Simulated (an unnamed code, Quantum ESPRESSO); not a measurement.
# 2H-WSSe, 2 layers, AA' stacking: the dipole at a withheld member of a series

Method. Quantum ESPRESSO 7.5, PBE, GBRV ultrasoft. Cell and atoms are relaxed without a field with a D3(BJ) correction and then held. Sawtooth field with dipole correction, 17 Å of vacuum in the starting cell, Fermi-Dirac smearing of 0.002 Ry; bands along a path at each field. The series steps the field along the normal.

| field along the normal | dipole (e Å) |
| --- | --- |
| 0 V/Å | −0.069 |
| 0.05 V/Å | −0.042 |
| 0.1 V/Å | −0.015 |
| 0.2 V/Å | 0.038 |
| 0.3 V/Å | 0.092 |

To predict: What is the dipole at 0.4 V/Å?

By hand: The rows at 0.2 V/Å and 0.3 V/Å give a slope of (0.092 − (0.038))/(0.3 − (0.2)) = 0.54, so a straight line gives 0.146 e Å. A parabola through these and the row at 0.1 V/Å gives 0.147 e Å.

What the calculation gave: 0.146 e Å. The line misses by 0.000 and the parabola by +0.001 e Å. Both misses are under 5 % of the step from the nearer row.

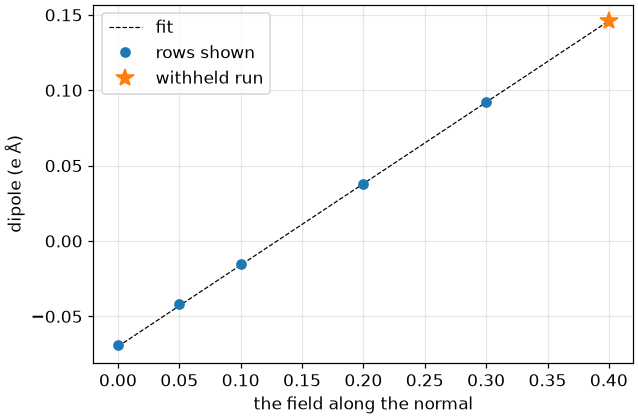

The rows shown, the fit and the withheld run.

Caveats: Ions are held; semilocal gaps are too small; in strong fields empty levels can belong to the vacuum; one stacking. Members without a usable value, or on the other side of zero field or charge, are not listed.

Wall times in the study that this comes from, which may hold more runs than are used here (PBE, WSeS, 6 atoms), all on 4 MPI ranks of Arm Neoverse V2, shared host:

| program | run | k-mesh | cutoff | runs | wall time |
| --- | --- | --- | --- | --- | --- |
| Quantum ESPRESSO's pw.x | SCF | 12×12×1 | 40 Ry | 11 | 1.7 to 3.6 min each |
| Quantum ESPRESSO's pp.x | post-processing | – | – | 11 | 1.2 to 1.3 s each |
| Quantum ESPRESSO's pw.x | bands at fixed density | – | 40 Ry | 11 | 48 to 51 s each |

Each time is that of one step. Some steps read the files of earlier runs, which need not all be listed here.
